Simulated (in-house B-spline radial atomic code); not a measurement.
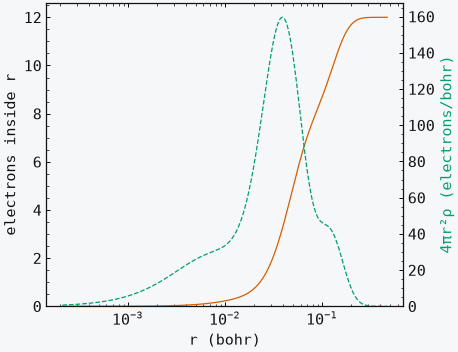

System: the Am⁸³⁺ ion, configuration 2s2 2p6 3s2 3p2 (open shells shared over both j by 2j + 1). Method: Dirac-Hartree-Fock, average of configuration, Fermi nucleus, basis-set limit; computed with an in-house B-spline radial code.

The plot shows the number of electrons inside radius r (solid) and the radial density 4πr²ρ (dashed).

> What does the plot show?

The count levels off at 12 electrons. Half of them lie within 0.0588 bohr, 90 % within 0.153 bohr and 99 % within 0.227 bohr. The radial density has a single maximum, so no shell boundary shows.

Timing: the calculation behind this took 0.21 s of wall time on one thread (processor not recorded).
